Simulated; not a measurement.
**Molecular dynamics, with input and output: TiNH$_{4}$Cl$_{2}$OF (part 1 of 3)**

TiNH$_{4}$Cl$_{2}$OF, computed with RKS PBE0/def2-SVP.

It belongs to a series of runs on one base structure; here: dynamics from the highest image of the converged band. Figures and captions count atoms from 1; the log counts them from 0 in places.

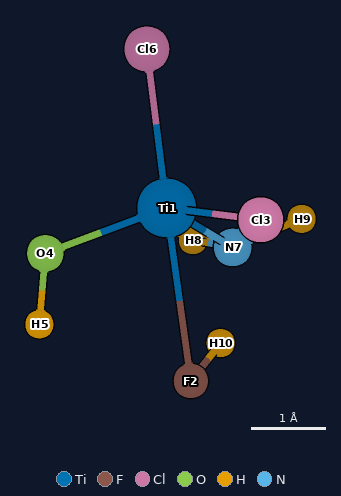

*The starting structure (ball-and-stick view, seen at a tilt; atoms are numbered from 1 in the order of the input). Sticks mark near contacts.*

Input file
```yaml
crystal:
  periodic: [false, false, false]
  atoms:
    - { symbol: Ti, position_ang: [0.25886, -0.483788, -0.422073] }
    - { symbol: F, position_ang: [0.693984, 0.569924, 1.658468] }
    - { symbol: Cl, position_ang: [1.944397, 0.68782, -1.182869] }
    - { symbol: O, position_ang: [-1.25535, 0.339776, -0.100093] }
    - { symbol: H, position_ang: [-1.230768, 0.98977, 0.620362] }
    - { symbol: Cl, position_ang: [-0.241113, -1.869678, -2.037722] }
    - { symbol: "N", position_ang: [0.73871, -1.723808, 1.02893] }
    - { symbol: H, position_ang: [-0.004921, -2.323941, 1.388167] }
    - { symbol: H, position_ang: [1.56816, -2.299399, 0.877334] }
    - { symbol: H, position_ang: [0.84124, -0.451578, 1.720397] }
basis:
  gaussian: { orbitals: def2-SVP }
hamiltonian:
  xc: pbe0
md:
  timestep: 0.5
  n_steps: 200
  ensemble: nve
  temperature: 100.0
  initial_velocities: maxwell_boltzmann
  seed: 6585
```

Launch command:
```bash
dft run input.yaml --threads 4 --pin off --max-ram 5120MiB --backend cpu --events-out ev --progress --plain --runs-dir out
```

What the program printed
```
Engine: dft, x86_64-unknown-linux-gnu
Functional definition: PBE0
  parameter a = 0.25
  parameter kappa = 0.804
  parameter beta = 0.06672455060314922
  exchange = (1 - a)*pbe_x(kappa = kappa, mu = beta*pi^2/3) + a*exact_x
  correlation = pbe_c(beta = beta)
1407 factors; integrals over basis functions are off by at most 4.9e-4 eV
mean field evaluation 1: about -54438.3757 eV, gradient 7.8e1 eV
mean field evaluation 2: about -54116.9066 eV, gradient 4.1e2 eV
mean field evaluation 4: about -54447.4659 eV, gradient 3.4e1 eV
mean field evaluation 8: about -54450.0774 eV, gradient 1.1e-1 eV
mean field evaluation 16: about -54450.1248 eV, gradient 1.5e-4 eV
mean field -54450.12483143 eV, -2001.0051799348 hartree, gradient 5.7e-5 eV, S^2 0.000000; 0 other end points of the search recorded, 0 dependent functions left out
the calculation of the forces begins
reference -54450.12491142 eV, -2001.0051828744 hartree; 42, 42 occupied and 87, 87 virtual orbitals, 1407 factors
md step     0: t =     0.00 fs  T =   100.0 K  F+E_penalty+E_count = -54450.12483143 eV  E_kin = 0.103408 eV  conserved = -54450.02142343 eV  (31 SCF iters)
these checks for a lower state are left out or cut short: starts, cluster_reference, orbital_swaps, neighbouring_geometries, increment
1407 factors; integrals over basis functions are off by at most 4.9e-4 eV
mean field -54450.12459122 eV, -2001.0051711072 hartree, gradient 2.1e-5 eV, S^2 0.000000; 0 other end points of the search recorded, 0 dependent functions left out
the calculation of the forces begins
reference -54450.12467120 eV, -2001.0051740467 hartree; 42, 42 occupied and 87, 87 virtual orbitals, 1407 factors
md step     1: t =     0.50 fs  T =    99.8 K  F+E_penalty+E_count = -54450.12459122 eV  E_kin = 0.103168 eV  conserved = -54450.02142340 eV  (29 SCF iters)
[... from here on the SCF iterations and repeated set-up lines of each step are left out, up to the last step ...]
md step     2: t =     1.00 fs  T =    99.0 K  F+E_penalty+E_count = -54450.12378621 eV  E_kin = 0.102368 eV  conserved = -54450.02141776 eV  (29 SCF iters)
md step     3: t =     1.50 fs  T =    97.8 K  F+E_penalty+E_count = -54450.12250843 eV  E_kin = 0.101100 eV  conserved = -54450.02140815 eV  (29 SCF iters)
md step     4: t =     2.00 fs  T =    96.2 K  F+E_penalty+E_count = -54450.12091150 eV  E_kin = 0.099514 eV  conserved = -54450.02139719 eV  (29 SCF iters)
md step     5: t =     2.50 fs  T =    94.6 K  F+E_penalty+E_count = -54450.11916945 eV  E_kin = 0.097782 eV  conserved = -54450.02138751 eV  (29 SCF iters)
md step     6: t =     3.00 fs  T =    92.9 K  F+E_penalty+E_count = -54450.11743553 eV  E_kin = 0.096054 eV  conserved = -54450.02138114 eV  (29 SCF iters)
md step     7: t =     3.50 fs  T =    91.3 K  F+E_penalty+E_count = -54450.11581297 eV  E_kin = 0.094435 eV  conserved = -54450.02137822 eV  (29 SCF iters)
md step     8: t =     4.00 fs  T =    89.9 K  F+E_penalty+E_count = -54450.11434768 eV  E_kin = 0.092969 eV  conserved = -54450.02137831 eV  (29 SCF iters)
md step     9: t =     4.50 fs  T =    88.6 K  F+E_penalty+E_count = -54450.11303772 eV  E_kin = 0.091658 eV  conserved = -54450.02138005 eV  (29 SCF iters)
md step    10: t =     5.00 fs  T =    87.5 K  F+E_penalty+E_count = -54450.11185433 eV  E_kin = 0.090472 eV  conserved = -54450.02138229 eV  (29 SCF iters)
md step    11: t =     5.50 fs  T =    86.4 K  F+E_penalty+E_count = -54450.11076114 eV  E_kin = 0.089377 eV  conserved = -54450.02138416 eV  (29 SCF iters)
md step    12: t =     6.00 fs  T =    85.4 K  F+E_penalty+E_count = -54450.10972446 eV  E_kin = 0.088338 eV  conserved = -54450.02138599 eV  (31 SCF iters)
md step    13: t =     6.50 fs  T =    84.4 K  F+E_penalty+E_count = -54450.10870998 eV  E_kin = 0.087322 eV  conserved = -54450.02138832 eV  (31 SCF iters)
md step    14: t =     7.00 fs  T =    83.4 K  F+E_penalty+E_count = -54450.10767420 eV  E_kin = 0.086283 eV  conserved = -54450.02139152 eV  (30 SCF iters)
md step    15: t =     7.50 fs  T =    82.4 K  F+E_penalty+E_count = -54450.10655940 eV  E_kin = 0.085164 eV  conserved = -54450.02139515 eV  (31 SCF iters)
md step    16: t =     8.00 fs  T =    81.1 K  F+E_penalty+E_count = -54450.10530029 eV  E_kin = 0.083903 eV  conserved = -54450.02139770 eV  (30 SCF iters)
md step    17: t =     8.50 fs  T =    79.7 K  F+E_penalty+E_count = -54450.10384434 eV  E_kin = 0.082446 eV  conserved = -54450.02139838 eV  (30 SCF iters)
md step    18: t =     9.00 fs  T =    78.1 K  F+E_penalty+E_count = -54450.10217302 eV  E_kin = 0.080777 eV  conserved = -54450.02139584 eV  (30 SCF iters)
md step    19: t =     9.50 fs  T =    76.3 K  F+E_penalty+E_count = -54450.10031872 eV  E_kin = 0.078929 eV  conserved = -54450.02139021 eV  (30 SCF iters)
md step    20: t =    10.00 fs  T =    74.4 K  F+E_penalty+E_count = -54450.09836304 eV  E_kin = 0.076980 eV  conserved = -54450.02138274 eV  (32 SCF iters)
md step    21: t =    10.50 fs  T =    72.6 K  F+E_penalty+E_count = -54450.09641751 eV  E_kin = 0.075042 eV  conserved = -54450.02137569 eV  (30 SCF iters)
md step    22: t =    11.00 fs  T =    70.8 K  F+E_penalty+E_count = -54450.09459114 eV  E_kin = 0.073221 eV  conserved = -54450.02137052 eV  (31 SCF iters)
md step    23: t =    11.50 fs  T =    69.2 K  F+E_penalty+E_count = -54450.09296097 eV  E_kin = 0.071592 eV  conserved = -54450.02136879 eV  (30 SCF iters)
md step    24: t =    12.00 fs  T =    67.9 K  F+E_penalty+E_count = -54450.09155168 eV  E_kin = 0.070181 eV  conserved = -54450.02137044 eV  (31 SCF iters)
md step    25: t =    12.50 fs  T =    66.7 K  F+E_penalty+E_count = -54450.09033615 eV  E_kin = 0.068962 eV  conserved = -54450.02137429 eV  (31 SCF iters)
md step    26: t =    13.00 fs  T =    65.6 K  F+E_penalty+E_count = -54450.08925366 eV  E_kin = 0.067875 eV  conserved = -54450.02137850 eV  (30 SCF iters)
md step    27: t =    13.50 fs  T =    64.7 K  F+E_penalty+E_count = -54450.08823828 eV  E_kin = 0.066857 eV  conserved = -54450.02138141 eV  (30 SCF iters)
md step    28: t =    14.00 fs  T =    63.7 K  F+E_penalty+E_count = -54450.08724470 eV  E_kin = 0.065862 eV  conserved = -54450.02138221 eV  (31 SCF iters)
md step    29: t =    14.50 fs  T =    62.7 K  F+E_penalty+E_count = -54450.08626080 eV  E_kin = 0.064880 eV  conserved = -54450.02138127 eV  (29 SCF iters)
md step    30: t =    15.00 fs  T =    61.8 K  F+E_penalty+E_count = -54450.08530190 eV  E_kin = 0.063922 eV  conserved = -54450.02137982 eV  (29 SCF iters)
md step    31: t =    15.50 fs  T =    60.9 K  F+E_penalty+E_count = -54450.08439137 eV  E_kin = 0.063012 eV  conserved = -54450.02137931 eV  (29 SCF iters)
md step    32: t =    16.00 fs  T =    60.1 K  F+E_penalty+E_count = -54450.08353863 eV  E_kin = 0.062158 eV  conserved = -54450.02138064 eV  (29 SCF iters)
md step    33: t =    16.50 fs  T =    59.3 K  F+E_penalty+E_count = -54450.08272653 eV  E_kin = 0.061343 eV  conserved = -54450.02138328 eV  (29 SCF iters)
md step    34: t =    17.00 fs  T =    58.5 K  F+E_penalty+E_count = -54450.08191682 eV  E_kin = 0.060531 eV  conserved = -54450.02138603 eV  (29 SCF iters)
md step    35: t =    17.50 fs  T =    57.7 K  F+E_penalty+E_count = -54450.08106967 eV  E_kin = 0.059682 eV  conserved = -54450.02138727 eV  (29 SCF iters)
md step    36: t =    18.00 fs  T =    56.8 K  F+E_penalty+E_count = -54450.08016882 eV  E_kin = 0.058783 eV  conserved = -54450.02138587 eV  (31 SCF iters)
md step    37: t =    18.50 fs  T =    56.0 K  F+E_penalty+E_count = -54450.07923914 eV  E_kin = 0.057858 eV  conserved = -54450.02138156 eV  (30 SCF iters)
md step    38: t =    19.00 fs  T =    55.1 K  F+E_penalty+E_count = -54450.07834879 eV  E_kin = 0.056973 eV  conserved = -54450.02137568 eV  (30 SCF iters)
md step    39: t =    19.50 fs  T =    54.4 K  F+E_penalty+E_count = -54450.07759266 eV  E_kin = 0.056223 eV  conserved = -54450.02136985 eV  (30 SCF iters)
md step    40: t =    20.00 fs  T =    53.9 K  F+E_penalty+E_count = -54450.07706591 eV  E_kin = 0.055700 eV  conserved = -54450.02136560 eV  (30 SCF iters)
md step    41: t =    20.50 fs  T =    53.6 K  F+E_penalty+E_count = -54450.07683777 eV  E_kin = 0.055474 eV  conserved = -54450.02136402 eV  (31 SCF iters)
md step    42: t =    21.00 fs  T =    53.7 K  F+E_penalty+E_count = -54450.07693516 eV  E_kin = 0.055570 eV  conserved = -54450.02136510 eV  (32 SCF iters)
md step    43: t =    21.50 fs  T =    54.1 K  F+E_penalty+E_count = -54450.07734316 eV  E_kin = 0.055975 eV  conserved = -54450.02136783 eV  (30 SCF iters)
md step    44: t =    22.00 fs  T =    54.8 K  F+E_penalty+E_count = -54450.07802038 eV  E_kin = 0.056650 eV  conserved = -54450.02137074 eV  (30 SCF iters)
md step    45: t =    22.50 fs  T =    55.7 K  F+E_penalty+E_count = -54450.07892162 eV  E_kin = 0.057549 eV  conserved = -54450.02137264 eV  (30 SCF iters)
md step    46: t =    23.00 fs  T =    56.7 K  F+E_penalty+E_count = -54450.08001662 eV  E_kin = 0.058643 eV  conserved = -54450.02137314 eV  (30 SCF iters)
md step    47: t =    23.50 fs  T =    57.9 K  F+E_penalty+E_count = -54450.08129701 eV  E_kin = 0.059924 eV  conserved = -54450.02137330 eV  (29 SCF iters)
md step    48: t =    24.00 fs  T =    59.4 K  F+E_penalty+E_count = -54450.08276573 eV  E_kin = 0.061393 eV  conserved = -54450.02137320 eV  (29 SCF iters)
md step    49: t =    24.50 fs  T =    61.0 K  F+E_penalty+E_count = -54450.08442251 eV  E_kin = 0.063048 eV  conserved = -54450.02137449 eV  (29 SCF iters)
md step    50: t =    25.00 fs  T =    62.7 K  F+E_penalty+E_count = -54450.08624509 eV  E_kin = 0.064868 eV  conserved = -54450.02137754 eV  (29 SCF iters)
md step    51: t =    25.50 fs  T =    64.6 K  F+E_penalty+E_count = -54450.08818482 eV  E_kin = 0.066803 eV  conserved = -54450.02138154 eV  (29 SCF iters)
md step    52: t =    26.00 fs  T =    66.5 K  F+E_penalty+E_count = -54450.09017807 eV  E_kin = 0.068793 eV  conserved = -54450.02138505 eV  (29 SCF iters)
md step    53: t =    26.50 fs  T =    68.4 K  F+E_penalty+E_count = -54450.09216903 eV  E_kin = 0.070783 eV  conserved = -54450.02138628 eV  (29 SCF iters)
md step    54: t =    27.00 fs  T =    70.4 K  F+E_penalty+E_count = -54450.09413553 eV  E_kin = 0.072751 eV  conserved = -54450.02138457 eV  (29 SCF iters)
md step    55: t =    27.50 fs  T =    72.3 K  F+E_penalty+E_count = -54450.09610399 eV  E_kin = 0.074724 eV  conserved = -54450.02137977 eV  (29 SCF iters)
md step    56: t =    28.00 fs  T =    74.2 K  F+E_penalty+E_count = -54450.09814977 eV  E_kin = 0.076777 eV  conserved = -54450.02137280 eV  (29 SCF iters)
md step    57: t =    28.50 fs  T =    76.4 K  F+E_penalty+E_count = -54450.10038106 eV  E_kin = 0.079015 eV  conserved = -54450.02136563 eV  (29 SCF iters)
md step    58: t =    29.00 fs  T =    78.9 K  F+E_penalty+E_count = -54450.10291170 eV  E_kin = 0.081552 eV  conserved = -54450.02135983 eV  (29 SCF iters)
md step    59: t =    29.50 fs  T =    81.7 K  F+E_penalty+E_count = -54450.10583497 eV  E_kin = 0.084478 eV  conserved = -54450.02135658 eV  (29 SCF iters)
md step    60: t =    30.00 fs  T =    85.0 K  F+E_penalty+E_count = -54450.10920522 eV  E_kin = 0.087849 eV  conserved = -54450.02135623 eV  (29 SCF iters)
md step    61: t =    30.50 fs  T =    88.7 K  F+E_penalty+E_count = -54450.11303312 eV  E_kin = 0.091675 eV  conserved = -54450.02135835 eV  (29 SCF iters)
md step    62: t =    31.00 fs  T =    92.8 K  F+E_penalty+E_count = -54450.11729301 eV  E_kin = 0.095931 eV  conserved = -54450.02136208 eV  (31 SCF iters)
md step    63: t =    31.50 fs  T =    97.3 K  F+E_penalty+E_count = -54450.12193691 eV  E_kin = 0.100570 eV  conserved = -54450.02136676 eV  (30 SCF iters)
md step    64: t =    32.00 fs  T =   102.1 K  F+E_penalty+E_count = -54450.12690675 eV  E_kin = 0.105535 eV  conserved = -54450.02137194 eV  (32 SCF iters)
md step    65: t =    32.50 fs  T =   107.1 K  F+E_penalty+E_count = -54450.13214114 eV  E_kin = 0.110763 eV  conserved = -54450.02137774 eV  (30 SCF iters)
md step    66: t =    33.00 fs  T =   112.4 K  F+E_penalty+E_count = -54450.13757574 eV  E_kin = 0.116192 eV  conserved = -54450.02138361 eV  (31 SCF iters)
md step    67: t =    33.50 fs  T =   117.7 K  F+E_penalty+E_count = -54450.14314713 eV  E_kin = 0.121758 eV  conserved = -54450.02138942 eV  (31 SCF iters)
md step    68: t =    34.00 fs  T =   123.2 K  F+E_penalty+E_count = -54450.14880242 eV  E_kin = 0.127409 eV  conserved = -54450.02139305 eV  (31 SCF iters)
md step    69: t =    34.50 fs  T =   128.7 K  F+E_penalty+E_count = -54450.15452571 eV  E_kin = 0.133133 eV  conserved = -54450.02139245 eV  (30 SCF iters)
md step    70: t =    35.00 fs  T =   134.4 K  F+E_penalty+E_count = -54450.16036941 eV  E_kin = 0.138984 eV  conserved = -54450.02138543 eV  (30 SCF iters)
md step    71: t =    35.50 fs  T =   140.3 K  F+E_penalty+E_count = -54450.16648045 eV  E_kin = 0.145108 eV  conserved = -54450.02137197 eV  (30 SCF iters)
md step    72: t =    36.00 fs  T =   146.7 K  F+E_penalty+E_count = -54450.17309902 eV  E_kin = 0.151745 eV  conserved = -54450.02135446 eV  (30 SCF iters)
md step    73: t =    36.50 fs  T =   153.9 K  F+E_penalty+E_count = -54450.18051939 eV  E_kin = 0.159182 eV  conserved = -54450.02133768 eV  (30 SCF iters)
md step    74: t =    37.00 fs  T =   162.2 K  F+E_penalty+E_count = -54450.18901523 eV  E_kin = 0.167688 eV  conserved = -54450.02132746 eV  (29 SCF iters)
md step    75: t =    37.50 fs  T =   171.6 K  F+E_penalty+E_count = -54450.19875078 eV  E_kin = 0.177422 eV  conserved = -54450.02132840 eV  (29 SCF iters)
md step    76: t =    38.00 fs  T =   182.2 K  F+E_penalty+E_count = -54450.20971175 eV  E_kin = 0.188370 eV  conserved = -54450.02134182 eV  (29 SCF iters)
md step    77: t =    38.50 fs  T =   193.7 K  F+E_penalty+E_count = -54450.22168693 eV  E_kin = 0.200322 eV  conserved = -54450.02136488 eV  (29 SCF iters)
md step    78: t =    39.00 fs  T =   205.9 K  F+E_penalty+E_count = -54450.23431369 eV  E_kin = 0.212922 eV  conserved = -54450.02139129 eV  (29 SCF iters)
md step    79: t =    39.50 fs  T =   218.3 K  F+E_penalty+E_count = -54450.24717563 eV  E_kin = 0.225762 eV  conserved = -54450.02141373 eV  (31 SCF iters)
md step    80: t =    40.00 fs  T =   230.6 K  F+E_penalty+E_count = -54450.25991901 eV  E_kin = 0.238493 eV  conserved = -54450.02142584 eV  (30 SCF iters)
md step    81: t =    40.50 fs  T =   242.7 K  F+E_penalty+E_count = -54450.27235122 eV  E_kin = 0.250927 eV  conserved = -54450.02142460 eV  (30 SCF iters)
md step    82: t =    41.00 fs  T =   254.4 K  F+E_penalty+E_count = -54450.28448946 eV  E_kin = 0.263079 eV  conserved = -54450.02141069 eV  (30 SCF iters)
md step    83: t =    41.50 fs  T =   266.1 K  F+E_penalty+E_count = -54450.29654969 eV  E_kin = 0.275161 eV  conserved = -54450.02138877 eV  (29 SCF iters)
md step    84: t =    42.00 fs  T =   278.0 K  F+E_penalty+E_count = -54450.30887906 eV  E_kin = 0.287514 eV  conserved = -54450.02136466 eV  (29 SCF iters)
md step    85: t =    42.50 fs  T =   290.6 K  F+E_penalty+E_count = -54450.32185746 eV  E_kin = 0.300513 eV  conserved = -54450.02134490 eV  (29 SCF iters)
md step    86: t =    43.00 fs  T =   304.1 K  F+E_penalty+E_count = -54450.33579176 eV  E_kin = 0.314456 eV  conserved = -54450.02133598 eV  (32 SCF iters)
md step    87: t =    43.50 fs  T =   318.6 K  F+E_penalty+E_count = -54450.35082519 eV  E_kin = 0.329484 eV  conserved = -54450.02134075 eV  (29 SCF iters)
md step    88: t =    44.00 fs  T =   334.1 K  F+E_penalty+E_count = -54450.36688822 eV  E_kin = 0.345529 eV  conserved = -54450.02135935 eV  (30 SCF iters)
md step    89: t =    44.50 fs  T =   350.4 K  F+E_penalty+E_count = -54450.38369701 eV  E_kin = 0.362308 eV  conserved = -54450.02138891 eV  (30 SCF iters)
md step    90: t =    45.00 fs  T =   366.9 K  F+E_penalty+E_count = -54450.40080497 eV  E_kin = 0.379382 eV  conserved = -54450.02142301 eV  (30 SCF iters)
md step    91: t =    45.50 fs  T =   383.2 K  F+E_penalty+E_count = -54450.41770663 eV  E_kin = 0.396254 eV  conserved = -54450.02145283 eV  (30 SCF iters)
md step    92: t =    46.00 fs  T =   398.9 K  F+E_penalty+E_count = -54450.43397836 eV  E_kin = 0.412510 eV  conserved = -54450.02146826 eV  (31 SCF iters)
md step    93: t =    46.50 fs  T =   413.9 K  F+E_penalty+E_count = -54450.44942881 eV  E_kin = 0.427967 eV  conserved = -54450.02146208 eV  (30 SCF iters)
md step    94: t =    47.00 fs  T =   428.2 K  F+E_penalty+E_count = -54450.46420598 eV  E_kin = 0.442773 eV  conserved = -54450.02143315 eV  (30 SCF iters)
md step    95: t =    47.50 fs  T =   442.3 K  F+E_penalty+E_count = -54450.47880372 eV  E_kin = 0.457415 eV  conserved = -54450.02138921 eV  (31 SCF iters)
md step    96: t =    48.00 fs  T =   457.0 K  F+E_penalty+E_count = -54450.49392984 eV  E_kin = 0.472582 eV  conserved = -54450.02134771 eV  (30 SCF iters)
md step    97: t =    48.50 fs  T =   472.8 K  F+E_penalty+E_count = -54450.51024748 eV  E_kin = 0.488921 eV  conserved = -54450.02132631 eV  (30 SCF iters)
md step    98: t =    49.00 fs  T =   490.1 K  F+E_penalty+E_count = -54450.52809652 eV  E_kin = 0.506760 eV  conserved = -54450.02133662 eV  (30 SCF iters)
md step    99: t =    49.50 fs  T =   508.6 K  F+E_penalty+E_count = -54450.54732145 eV  E_kin = 0.525945 eV  conserved = -54450.02137630 eV  (30 SCF iters)
md step   100: t =    50.00 fs  T =   527.9 K  F+E_penalty+E_count = -54450.56731052 eV  E_kin = 0.545881 eV  conserved = -54450.02142970 eV  (31 SCF iters)
md step   101: t =    50.50 fs  T =   547.1 K  F+E_penalty+E_count = -54450.58723680 eV  E_kin = 0.565761 eV  conserved = -54450.02147592 eV  (31 SCF iters)
md step   102: t =    51.00 fs  T =   565.6 K  F+E_penalty+E_count = -54450.60638396 eV  E_kin = 0.584886 eV  conserved = -54450.02149791 eV  (30 SCF iters)
md step   103: t =    51.50 fs  T =   583.0 K  F+E_penalty+E_count = -54450.62440888 eV  E_kin = 0.602919 eV  conserved = -54450.02149026 eV  (31 SCF iters)
md step   104: t =    52.00 fs  T =   599.5 K  F+E_penalty+E_count = -54450.64143416 eV  E_kin = 0.619976 eV  conserved = -54450.02145862 eV  (30 SCF iters)
md step   105: t =    52.50 fs  T =   615.6 K  F+E_penalty+E_count = -54450.65796180 eV  E_kin = 0.636545 eV  conserved = -54450.02141664 eV  (31 SCF iters)
md step   106: t =    53.00 fs  T =   631.8 K  F+E_penalty+E_count = -54450.67466239 eV  E_kin = 0.653282 eV  conserved = -54450.02138024 eV  (30 SCF iters)
md step   107: t =    53.50 fs  T =   648.7 K  F+E_penalty+E_count = -54450.69212536 eV  E_kin = 0.670763 eV  conserved = -54450.02136247 eV  (30 SCF iters)
```

Cost: the PBE0/def2-SVP dynamics run behind this (10 atoms in its input) took 5.7 min (wall time) on 4 threads of Intel Xeon 6975P-C (Granite Rapids), with a peak memory of 0.4 GiB. The host was shared, and the program was a development build.
